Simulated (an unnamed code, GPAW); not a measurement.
## A 6-layer slab of W(110): converging a work function

How do cutoff, mesh, smearing and the dipole layer change the work function of a 6-layer slab of W(110)?

Method: unnamed-code plane waves; slab in vacuum with a dipole correction, relaxation, in the first sound run; inputs show where later runs differ, in GPAW 26.7.0 and the unnamed code.

## Step 1: Set-up

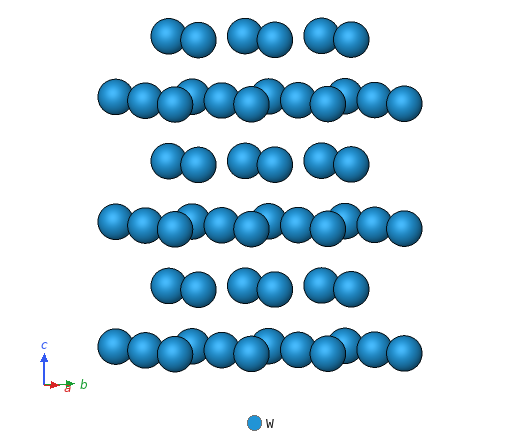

The starting structure, seen from the side, with the c axis up (tungsten blue). 2×3×1 cells are drawn. Some periodic images of atoms are drawn too.

The cell holds 6 atoms: 6 W. Cell: a = 2.737 Å, b = 2.737 Å, c = 29.172 Å, α = 90.0°, β = 90.0°, γ = 70.5°. Vacuum lies along c.

## Step 2: Relaxation

The atoms are relaxed first, since the surface dipole, and with it the work function, follows the positions of the outer layers. The lowest 3 atoms are held at bulk positions and keep their forces.

File input.yaml:

```yaml
crystal:
  lattice:
    - [2.2344574285, -1.58, 0.0]
    - [2.2344574285, 1.58, 0.0]
    - [0.0, 0.0, 29.1722871427]
  atoms:
    - { symbol: W, position: [0.0, 0.0, 0.3085119777] }
    - { symbol: W, position: [0.5, 0.5, 0.3851071866] }
    - { symbol: W, position: [0.0, 0.0, 0.4617023955] }
    - { symbol: W, position: [0.5, 0.5, 0.5382976045] }
    - { symbol: W, position: [0.0, 0.0, 0.6148928134] }
    - { symbol: W, position: [0.5, 0.5, 0.6914880223] }
kpoints:
  mp_grid: { grid: [12, 12, 1] }
hamiltonian:
  xc: pbe
scf:
  occupations: { method: fermi_dirac, width: 0.1 }
efield:
  axis: 3
  dipole_correction: true
  ramp_width: 0.05
relax:
  f_tol: 0.02
  max_steps: 60
  constraints: [{ sites: [0, 1, 2] }]
output:
  write_potential: true
  write_density: true
  volumetric_format: npy
```

On the command line:

```bash
dft run input.yaml --threads 4 --pin off --max-ram 8192MiB --backend cpu --events-out ev --progress --plain --runs-dir out
```

Numbers of over 12 decimals in the logs are rounded to 6 here.

Log:

```text
Engine: dft, x86_64-unknown-linux-gnu
Pseudopotentials: kind: paw
Pseudopotential: W, paw, valence charge 14, recommended cutoff 420 eV (normal), W.paw
Functional definition: PBE
  parameter kappa = 0.804
  parameter beta = 0.066725
  exchange = pbe_x(kappa = kappa, mu = beta*pi^2/3)
  correlation = pbe_c(beta = beta)
Crystal: 6 atoms, lattice volume = 205.982 Å³
Basis set: ecut = 420 eV, 4111 PW (Γ), exchange–correlation on 40×40×400 points (8 copies of the dense FFT grid, shifted against one another)
Bands: 51, of which v1, the nominal top of the filled ones, is band 42 counted from 1 (41 counted from 0)
Symmetry: 4 space group operations
k-points: 43 of 144
Non-local potential: W, projectors of the file, l = 0: 3, l = 1: 2, l = 2: 2, l = 3: 1
PAW form: soft (Blöchl's): semilocal exchange-correlation on the pseudo side does not see the compensation charge
PAW one-centre angular grid: W, 590 points (default); XC on 64 Gauss nodes
Initial density: superposition of atomic densities (neutral atoms: chi_scale 0, normalization atom), corrected by the library's trained network
Initial wavefunctions: pseudopotential atomic-orbital guess
Functional: x = pbe(κ = 0.804, μ = 0.219515), c = pbe(β = 0.066725)
SCF iter   1: F=—  HF=-62306.144756 eV  |F-HF|=—  |Δ(HF+E_count)|=         —  Δρ=6.34e-3  dr2=8.03e-1  ethr=1.77e-3  p=0.000 e·Å  D=1.27e-13 V/Å  ΔV_dip=-0.00 eV  dr2_dipole=4.25e-8  V_vac-E_F(+/−)=4.97/4.97 eV  ⟨swp⟩=7.2  Hψ=22019  notcnv=0  defer=51
efield: sawtooth ramp at fractional position 0.9750 (placed from the atoms, in the widest stretch of the axis that holds none; the zero of the levels goes with the place), width 0.0500; the density the first Hamiltonian is built on has a dipole p = 0.000 e·Å; the dipole correction subtracts the counter field D = 1.27e-13 V/Å, which shifts the + side's vacuum level by -0.00 eV against the − side's; the planar-averaged density in the ramp window peaks in size at 9.7e-6 e/Å³
automatic band count: the SCF goes on with 60 bands, as 51 were too few: the levels above may hold too much charge
preconditioner: auto → LDOS  [metal: Δε(μ)=0.014 eV  Ē_g=6.342 eV  σ=0.100 eV  W_gap=0.04  n_scr=20 (ndim 8)  ℏωp=15.5 eV  f_vac=0.483  D(μ)=3.55/eV (n_scr^D=16)  β→1.0]
SCF iter   2: F=—  HF=-62306.123816 eV  |F-HF|=—  |Δ(HF+E_count)|=   2.09e-2  Δρ=3.56e-3  dr2=1.52e-1  ethr=9.56e-4  p=0.000 e·Å  D=1.42e-5 V/Å  ΔV_dip=-0.00 eV  dr2_dipole=1.12e-7  V_vac-E_F(+/−)=4.86/4.86 eV  ⟨swp⟩=2.0  Hψ=3466  notcnv=0  defer=113
SCF iter   3: F=—  HF=-62306.110626 eV  |F-HF|=—  |Δ(HF+E_count)|=   1.32e-2  Δρ=6.77e-4  dr2=5.75e-3  ethr=1.81e-4  p=0.000 e·Å  D=5.73e-6 V/Å  ΔV_dip=-0.00 eV  dr2_dipole=1.08e-8  V_vac-E_F(+/−)=4.88/4.88 eV  ⟨swp⟩=2.0  Hψ=3425  notcnv=0  defer=113
SCF iter   4: F=—  HF=-62306.109924 eV  |F-HF|=—  |Δ(HF+E_count)|=   7.02e-4  Δρ=1.79e-4  dr2=1.79e-4  ethr=6.84e-6  p=0.000 e·Å  D=3.72e-6 V/Å  ΔV_dip=-0.00 eV  dr2_dipole=1.23e-8  V_vac-E_F(+/−)=4.88/4.88 eV  ⟨swp⟩=2.4  Hψ=3359  notcnv=0  defer=97
SCF iter   5: F=—  HF=-62306.109908 eV  |F-HF|=—  |Δ(HF+E_count)|=   1.61e-5  Δρ=7.39e-5  dr2=1.06e-5  ethr=2.13e-7  p=0.000 e·Å  D=2.28e-6 V/Å  ΔV_dip=-0.00 eV  dr2_dipole=2.80e-9  V_vac-E_F(+/−)=4.88/4.88 eV  ⟨swp⟩=3.0  Hψ=3963  notcnv=0  defer=92
SCF iter   6: F=-62306.109922 eV  HF=-62306.109922 eV  |F-HF|=5.71e-7  |Δ(HF+E_count)|=   1.39e-5  Δρ=1.78e-5  dr2=1.14e-6  ethr=1.19e-8  p=0.000 e·Å  D=5.73e-7 V/Å  ΔV_dip=-0.00 eV  dr2_dipole=2.73e-11  V_vac-E_F(+/−)=4.89/4.89 eV  ⟨swp⟩=14.8  Hψ=21376  notcnv=0
SCF 1 converged in 6 iterations: F = -62306.109922 eV  dr2 = 1.14e-6
  greatest PAW one-centre occupation: 1.000 electrons in one spin orbital (limit 2), on the W atom at site 0 (counted from 0), in its partial waves of l = 0
relax step   1: F+E_penalty+E_count = -62306.10992230 eV  Δ(F+E_penalty+E_count) = +0.000e0 eV  max|allowed force component| = 6.904e-1 eV/Å  Δτ_max = 0.0000 Å  (6 SCF iters, dr2 threshold 1.00e-5 eV, accepted)
Bands: 60, of which v1, the nominal top of the filled ones, is band 42 counted from 1 (41 counted from 0)
Initial density: handed on by an earlier stage of this run
Initial wavefunctions: those handed on with the density
iter 1 solved again at ethr=2.63e-3 eV; its pass at ethr=3.10e-3 eV (dr2=2.21e0 eV) is discarded
SCF iter   1: F=—  HF=-62306.126067 eV  |F-HF|=—  |Δ(HF+E_count)|=         —  Δρ=1.22e-2  dr2=2.18e0  ethr=2.63e-3  p=0.000 e·Å  D=3.30e-7 V/Å  ΔV_dip=-0.00 eV  dr2_dipole=6.35e-1  V_vac-E_F(+/−)=4.92/4.92 eV  ⟨swp⟩=1.0  Hψ=10026  notcnv=0  defer=88
efield: sawtooth ramp at fractional position 0.9750 (handed on by an earlier solve), width 0.0500; the density the first Hamiltonian is built on has a dipole p = 0.000 e·Å; the dipole correction subtracts the counter field D = 3.30e-7 V/Å, which shifts the + side's vacuum level by -0.00 eV against the − side's; the planar-averaged density in the ramp window peaks in size at 3.6e-6 e/Å³
preconditioner: auto → LDOS  [metal: Δε(μ)=0.014 eV  Ē_g=6.314 eV  σ=0.100 eV  W_gap=0.03  n_scr=20 (ndim 8)  ℏωp=15.5 eV  f_vac=0.480  D(μ)=3.67/eV (n_scr^D=16)  β→1.0]
SCF iter   2: F=—  HF=-62306.076885 eV  |F-HF|=—  |Δ(HF+E_count)|=   4.92e-2  Δρ=4.44e-3  dr2=1.76e-1  ethr=2.59e-3  p=0.006 e·Å  D=5.04e-3 V/Å  ΔV_dip=-0.15 eV  dr2_dipole=3.97e-4  V_vac-E_F(+/−)=4.74/4.89 eV  ⟨swp⟩=2.0  Hψ=3415  notcnv=0  defer=88
SCF iter   3: F=—  HF=-62306.059320 eV  |F-HF|=—  |Δ(HF+E_count)|=   1.76e-2  Δρ=2.20e-3  dr2=4.33e-2  ethr=2.10e-4  p=0.003 e·Å  D=2.88e-3 V/Å  ΔV_dip=-0.08 eV  dr2_dipole=3.52e-4  V_vac-E_F(+/−)=4.81/4.89 eV  ⟨swp⟩=3.2  Hψ=4930  notcnv=0  defer=106
SCF iter   4: F=—  HF=-62306.051566 eV  |F-HF|=—  |Δ(HF+E_count)|=   7.75e-3  Δρ=3.79e-4  dr2=1.59e-3  ethr=5.16e-5  p=0.005 e·Å  D=4.78e-3 V/Å  ΔV_dip=-0.14 eV  dr2_dipole=1.72e-4  V_vac-E_F(+/−)=4.75/4.89 eV  ⟨swp⟩=2.3  Hψ=3598  notcnv=0  defer=109
SCF iter   5: F=—  HF=-62306.051274 eV  |F-HF|=—  |Δ(HF+E_count)|=   2.92e-4  Δρ=1.24e-4  dr2=1.70e-4  ethr=1.89e-6  p=0.006 e·Å  D=5.57e-3 V/Å  ΔV_dip=-0.16 eV  dr2_dipole=4.34e-6  V_vac-E_F(+/−)=4.73/4.89 eV  ⟨swp⟩=2.3  Hψ=3540  notcnv=0  defer=112
SCF iter   6: F=-62306.051247 eV  HF=-62306.051260 eV  |F-HF|=1.23e-5  |Δ(HF+E_count)|=   1.43e-5  Δρ=4.40e-5  dr2=1.75e-5  ethr=3.55e-8  p=0.007 e·Å  D=6.09e-3 V/Å  ΔV_dip=-0.18 eV  dr2_dipole=2.41e-6  V_vac-E_F(+/−)=4.71/4.89 eV  ⟨swp⟩=13.7  Hψ=24081  notcnv=0
SCF 2 converged in 6 iterations: F = -62306.051247 eV  dr2 = 1.75e-5
[...]
preconditioner: auto → LDOS  [metal: Δε(μ)=0.004 eV  Ē_g=6.330 eV  σ=0.100 eV  W_gap=0.01  n_scr=20 (ndim 8)  ℏωp=15.5 eV  f_vac=0.485  D(μ)=3.55/eV (n_scr^D=16)  β→1.0]
SCF iter   2: F=—  HF=-62306.139664 eV  |F-HF|=—  |Δ(HF+E_count)|=   2.30e-2  Δρ=2.89e-3  dr2=1.09e-1  ethr=1.34e-3  p=0.004 e·Å  D=3.68e-3 V/Å  ΔV_dip=-0.11 eV  dr2_dipole=3.02e-3  V_vac-E_F(+/−)=4.79/4.90 eV  ⟨swp⟩=2.0  Hψ=3203  notcnv=0  defer=110
SCF iter   3: F=—  HF=-62306.130397 eV  |F-HF|=—  |Δ(HF+E_count)|=   9.27e-3  Δρ=1.41e-3  dr2=1.95e-2  ethr=1.29e-4  p=0.005 e·Å  D=4.62e-3 V/Å  ΔV_dip=-0.13 eV  dr2_dipole=1.49e-4  V_vac-E_F(+/−)=4.76/4.89 eV  ⟨swp⟩=2.4  Hψ=4124  notcnv=0  defer=111
SCF iter   4: F=—  HF=-62306.127093 eV  |F-HF|=—  |Δ(HF+E_count)|=   3.30e-3  Δρ=2.06e-4  dr2=2.35e-4  ethr=2.32e-5  p=0.004 e·Å  D=3.52e-3 V/Å  ΔV_dip=-0.10 eV  dr2_dipole=5.29e-7  V_vac-E_F(+/−)=4.79/4.89 eV  ⟨swp⟩=2.8  Hψ=3899  notcnv=0  defer=111
SCF iter   5: F=—  HF=-62306.127065 eV  |F-HF|=—  |Δ(HF+E_count)|=   2.77e-5  Δρ=7.67e-5  dr2=4.04e-5  ethr=2.80e-7  p=0.004 e·Å  D=3.14e-3 V/Å  ΔV_dip=-0.09 eV  dr2_dipole=4.34e-6  V_vac-E_F(+/−)=4.80/4.89 eV  ⟨swp⟩=2.7  Hψ=4262  notcnv=0  defer=111
SCF iter   6: F=—  HF=-62306.126976 eV  |F-HF|=—  |Δ(HF+E_count)|=   8.88e-5  Δρ=3.39e-5  dr2=1.11e-5  ethr=4.81e-8  p=0.003 e·Å  D=2.85e-3 V/Å  ΔV_dip=-0.08 eV  dr2_dipole=5.32e-7  V_vac-E_F(+/−)=4.80/4.89 eV  ⟨swp⟩=2.2  Hψ=3496  notcnv=0  defer=113
SCF iter   7: F=—  HF=-62306.126976 eV  |F-HF|=—  |Δ(HF+E_count)|=   2.65e-7  Δρ=1.14e-5  dr2=7.84e-7  ethr=1.33e-8  p=0.003 e·Å  D=2.64e-3 V/Å  ΔV_dip=-0.08 eV  dr2_dipole=1.84e-8  V_vac-E_F(+/−)=4.81/4.89 eV  ⟨swp⟩=2.6  Hψ=3516  notcnv=0  defer=113
SCF iter   8: F=-62306.126976 eV  HF=-62306.126976 eV  |F-HF|=1.69e-8  |Δ(HF+E_count)|=   5.16e-8  Δρ=5.62e-6  dr2=9.48e-8  ethr=1.19e-10  p=0.003 e·Å  D=2.59e-3 V/Å  ΔV_dip=-0.08 eV  dr2_dipole=7.14e-9  V_vac-E_F(+/−)=4.81/4.89 eV  ⟨swp⟩=13.0  Hψ=19209  notcnv=0
SCF 3 converged in 8 iterations: F = -62306.126976 eV  dr2 = 9.48e-8
relax step   3: F+E_penalty+E_count = -62306.12697583 eV  Δ(F+E_penalty+E_count) = -1.705e-2 eV  max|allowed force component| = 1.007e-1 eV/Å  Δτ_max = 0.0616 Å  (8 SCF iters, accepted)
[...]
relax step   4: F+E_penalty+E_count = -62306.12753003 eV  Δ(F+E_penalty+E_count) = -5.542e-4 eV  max|allowed force component| = 3.334e-3 eV/Å  Δτ_max = 0.0137 Å  (5 SCF iters, dr2 threshold 6.33e-7 eV, accepted)
iter 1 solved again at ethr=5.51e-10 eV; its pass at ethr=3.10e-3 eV (dr2=4.63e-7 eV) is discarded
SCF iter   1: F=—  HF=-62306.127535 eV  |F-HF|=—  |Δ(HF+E_count)|=         —  Δρ=1.15e-5  dr2=4.63e-7  ethr=5.51e-10  p=0.002 e·Å  D=2.05e-3 V/Å  ΔV_dip=-0.06 eV  dr2_dipole=4.53e-9  V_vac-E_F(+/−)=4.83/4.89 eV  ⟨swp⟩=1.1  Hψ=6303  notcnv=0  defer=118
efield: sawtooth ramp at fractional position 0.9750 (handed on by an earlier solve), width 0.0500; the density the first Hamiltonian is built on has a dipole p = 0.002 e·Å; the dipole correction subtracts the counter field D = 2.05e-3 V/Å, which shifts the + side's vacuum level by -0.06 eV against the − side's; the planar-averaged density in the ramp window peaks in size at 1.9e-6 e/Å³
preconditioner: auto → LDOS  [metal: Δε(μ)=0.010 eV  Ē_g=6.319 eV  σ=0.100 eV  W_gap=0.02  n_scr=20 (ndim 8)  ℏωp=15.5 eV  f_vac=0.484  D(μ)=3.59/eV (n_scr^D=16)  β→1.0]
SCF iter   2: F=—  HF=-62306.127530 eV  |F-HF|=—  |Δ(HF+E_count)|=   4.50e-6  Δρ=8.35e-6  dr2=6.32e-7  ethr=5.51e-10  p=0.002 e·Å  D=2.05e-3 V/Å  ΔV_dip=-0.06 eV  dr2_dipole=4.55e-14  V_vac-E_F(+/−)=4.83/4.89 eV  ⟨swp⟩=2.1  Hψ=4139  notcnv=0  defer=118
SCF iter   3: F=-62306.127530 eV  HF=-62306.127530 eV  |F-HF|=2.16e-8  |Δ(HF+E_count)|=   3.74e-8  Δρ=2.86e-6  dr2=5.27e-8  ethr=1.19e-10  p=0.002 e·Å  D=2.05e-3 V/Å  ΔV_dip=-0.06 eV  dr2_dipole=5.10e-10  V_vac-E_F(+/−)=4.83/4.89 eV  ⟨swp⟩=11.0  Hψ=19983  notcnv=0
SCF 5 converged in 3 iterations: F = -62306.127530 eV  dr2 = 5.27e-8
relax step   5: F+E_penalty+E_count = -62306.12753025 eV  Δ(F+E_penalty+E_count) = -2.200e-7 eV  max|allowed force component| = 3.102e-3 eV/Å  Δτ_max = 0.0000 Å  (3 SCF iters, accepted)
NSCF: frozen V_eff on 43 k-points
the band table was solved once a step of the walk had ended and its energy, with any forces and stress, was formed, with the checks that follow a solve (14232 applications of the Hamiltonian). They found nothing against the state; the energy, forces and stress were not computed again (output.eigenvalues in the input reference)
WARN: The output density's exchange-correlation potential varies sharply where the density is thin. Do not read a vacuum level from v_tot or v_xc, or from such a field of the output density. On a cell that repeats whose density bears no net charge and no dipole along the vacuum's axis use v_es (v_loc + v_h of the components); under efield.dipole_correction with no amplitude use v_es + v_field, which holds any externa [...]
SCF converged after 3 iterations
Free energy (F): -62306.127530 eV
Harris-Foulkes:  -62306.127530 eV  (|F-HF|=2.16e-8)
Internal energy: -62306.007122 eV  (E = F + TS)
E sigma→0 (E₀):  -62306.067326 eV
Entropy (-TS):   -0.120408 eV (-20.068 meV/atom)
Fermi energy:    7.900206 eV
Dipole field:    D = 0.002084 V/Å  (p = 0.002372 e·Å, saw-weighted, corrected)
Work function:   Φ+ = 4.8267 eV   Φ− = 4.8875 eV
Levels:          The Fermi level and band energies are counted from a zero that moves with the ramp; work functions are not
--- Per-component energies (eV) ---
  E_band       = -1714.791115
  E_kinetic    = 2693.348517
  E_local      = -132932.148904  (includes V_loc(G=0)·N_el)
  E_nonlocal   = 5.358630
  E_hartree    = 65347.857027
  E_xc         = -1597.630040
  E_vxc        = -1427.443229  (∫ρ·V_xc dr)
  E_paw        = -51374.896182  (= ΣΔE_a)
  E_vpaw       = -749.627860  (= ΣTr[D̂ρ^β])
  E_aug_tail   = -0.000350  (compensation charges beyond the density's cutoff)
  E_efield     = 0.000002  (sawtooth field / dipole correction)
  E_vefield    = -0.003170  (∫n·V_field dr)
  E_ewald      = 55552.104177
  E_smearing   = -0.120408  (= −TS)
  E_closure    = -0.000000  (closes the sum)
  Σ components = -62306.127530   (vs F -62306.127530, Δ=0.00e0)
--- Forces (eV/Å), atoms counted from 1 ---
  atom   1  W      0.00000000    -0.00000000     0.36853473
  atom   2  W      0.00000000     0.00000000    -0.67535769
  atom   3  W     -0.00000000     0.00000000     0.31085072
  atom   4  W      0.00000000    -0.00000000     0.00189658
  atom   5  W     -0.00000000     0.00000000    -0.00310213
  atom   6  W     -0.00000000     0.00000000    -0.00287682
  max |Σ_I F_I| component: 5.46e-5 eV/Å
--- Band table (eV; the first three rows and the last of 43) ---
  k-point 0: bands = [... 38 lower, 6.5932, 6.6638, 6.7939, 6.9950, 7.6950, 7.8944, 8.4759, 8.9631, ... 14 higher]
  k-point 1: bands = [... 38 lower, 6.4743, 6.5270, 6.8462, 7.1508, 7.5937, 7.8823, 8.0820, 9.1923, ... 14 higher]
  k-point 2: bands = [... 38 lower, 6.2321, 6.3181, 6.8409, 7.0643, 7.6050, 7.7709, 8.5445, 9.2489, ... 14 higher]
  k-point 42: bands = [... 38 lower, 8.1830, 8.4480, 8.5533, 8.9485, 9.0362, 9.6154, 9.6676, 10.3731, ... 14 higher]
--- Relaxed structure (5 steps of the walk, 4 accepted, 0 SCFs on fresh bases) ---
  F+E_penalty+E_count = -62306.12753025 eV   max|allowed force component| = 3.102e-3 eV/Å
  atoms:
    - { symbol: W, position: [0.0, 0.0, 0.3085119777] }
    - { symbol: W, position: [0.5, 0.5, 0.3851071866] }
    - { symbol: W, position: [0.0, 0.0, 0.4617023955] }
    - { symbol: W, position: [0.5, 0.5, 0.539187] }
    - { symbol: W, position: [0, 0, 0.617088] }
    - { symbol: W, position: [0.5, 0.5, 0.692134] }
```

The job ended after 25 s (4 threads of Intel Xeon Gold 6455B (Sapphire Rapids), shared host; peak memory 0.83 GiB; 98 s of CPU time).

Step by step:

```
step  energy less that of the first step (eV)  largest force component (eV/Å)
   1                                   0.0000                          0.6904
   2                                   0.0587                          1.4241
   3                                  -0.0171                          0.1007
   4                                  -0.0176                          0.0033
   5                                  -0.0176                          0.0031
```

Relaxation step 2 was tried and not accepted.

The run keeps the 4 symmetry operations that it works with, so distortions that break them were not tested.

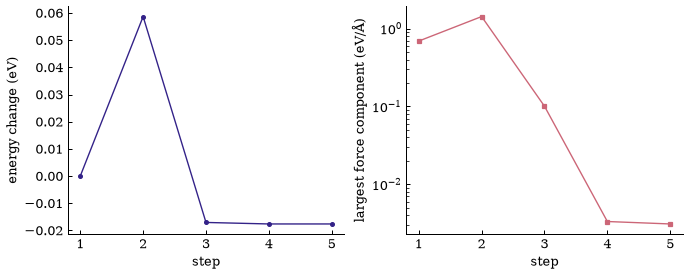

Energy and largest force along the relaxation.

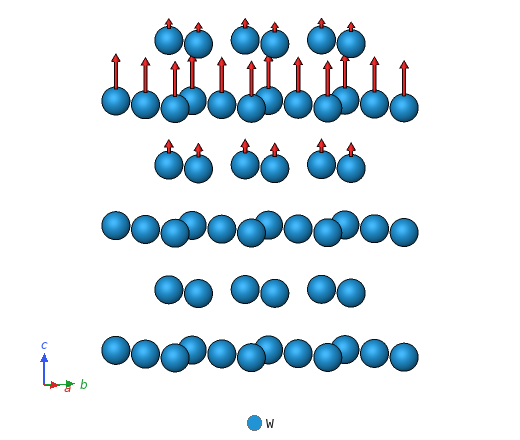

Displacements in the relaxation, exaggerated; the longest in the cell stands for 0.06 Å. 2×3×1 cells are drawn. Some periodic images of atoms are drawn too.

The atoms that moved most (Å):

```
atom     dx     dy     dz  length
  W5  0.000  0.000  0.064   0.064
  W4  0.000  0.000  0.026   0.026
  W6  0.000  0.000  0.019   0.019
```

Final coordinates:

```cif
data_structure
_symmetry_space_group_name_H-M 'P 1'
_symmetry_Int_Tables_number 1
_cell_length_a 2.7366
_cell_length_b 2.7366
_cell_length_c 29.1723
_cell_angle_alpha 90.000
_cell_angle_beta 90.000
_cell_angle_gamma 70.529
_cell_volume 205.98
loop_
_atom_site_label
_atom_site_type_symbol
_atom_site_fract_x
_atom_site_fract_y
_atom_site_fract_z
_atom_site_occupancy
W1 W 0.00000 0.00000 0.30851 1
W2 W 0.50000 0.50000 0.38511 1
W3 W 0.00000 0.00000 0.46170 1
W4 W 0.50000 0.50000 0.53919 1
W5 W 0.00000 0.00000 0.61709 1
W6 W 0.50000 0.50000 0.69213 1
```

This step gave:

```
free energy             : -62306.1275 eV
smearing term TS        : 0.1204 eV
symmetry operations     : 4
upper work function     : 4.827 eV
lower work function     : 4.887 eV
dipole along the normal : 0.002372 e·Å
dipole field            : 0.002084 V/Å
vacuum level above      : 12.73 eV
vacuum level below      : 12.79 eV
```

The electrostatic potential energy of an electron (with the applied field's), less the Fermi level, planar mean oscillates, so the rows of the table below give means over windows of 2.26 Å about each position, cut where the curve ends. Its maxima inside the range that stand out by 2 % of the span (Å: eV): 10.1: -2.84, 12.4: -2.99, 14.6: -2.57, 16.9: -2.64, 19.1: -3.23. Its minima: 9.0: -21.9, 11.2: -22.4, 13.4: -22.2, 15.8: -22.2, 17.9: -22.3, 20.1: -21.8.

Electrostatic potential energy of an electron (with the applied field's), less the Fermi level, planar mean against z; means over each step:

```
z (Å)  electrostatic potential energy of an electron (with the applied field's), less the Fermi level, planar mean (eV)
 1.13                                                                                                              4.88
 3.39                                                                                                              4.89
 5.65                                                                                                              4.82
 7.91                                                                                                             -4.76
10.17                                                                                                             -12.7
12.43                                                                                                             -12.9
14.69                                                                                                             -12.5
16.95                                                                                                             -12.5
19.21                                                                                                             -13.1
21.47                                                                                                             -2.62
23.73                                                                                                              4.79
25.99                                                                                                              4.83
28.25                                                                                                              4.83
```

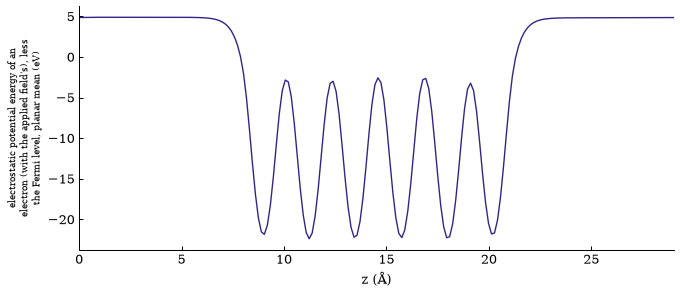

Electrostatic potential energy of an electron (with the applied field's), less the Fermi level, planar mean against z.

The valence density, planar mean oscillates, so the rows of the table below give means over windows of 2.19 Å about each position, cut where the curve ends. Its maxima inside the range that stand out by 2 % of the span (Å: e/Å³): 9.0: 1.50, 11.2: 1.49, 13.4: 1.49, 15.8: 1.50, 17.9: 1.49, 20.1: 1.50. Its minima: 10.1: 0.354, 12.4: 0.350, 14.6: 0.339, 16.9: 0.336, 19.1: 0.371.

Valence density, planar mean against z; means over each step:

```
z (Å)  valence density, planar mean (e/Å³)
 3.29                               5.8e-6
 5.48                              0.00129
 7.67                                0.292
 9.86                                0.879
12.05                                0.879
14.24                                0.867
16.43                                0.866
18.62                                0.904
20.81                                0.737
23.00                              0.00734
25.19                               3.5e-5
```

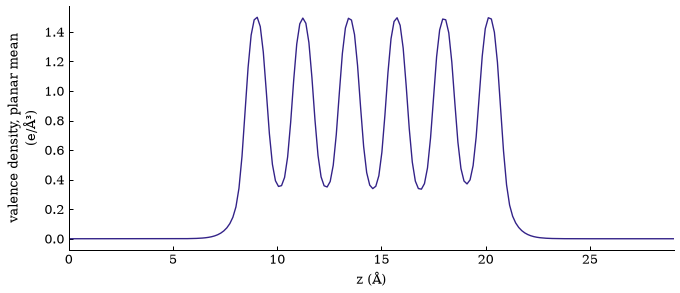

Valence density, planar mean, plotted against z.

The relaxation lowered the energy of the cell by 0.0176 eV.

(Continued in part 2 of 3.)

[Logs are printed without paths, hosts, clocks, repeated set-up lines and the standing remarks that a program may print on its own settings, such as how far it seeks lower states.]

[Hosts, paths, dates, database ids (printed as entryN), source tags and the programs' standing remarks are cut or masked in the printed files.]
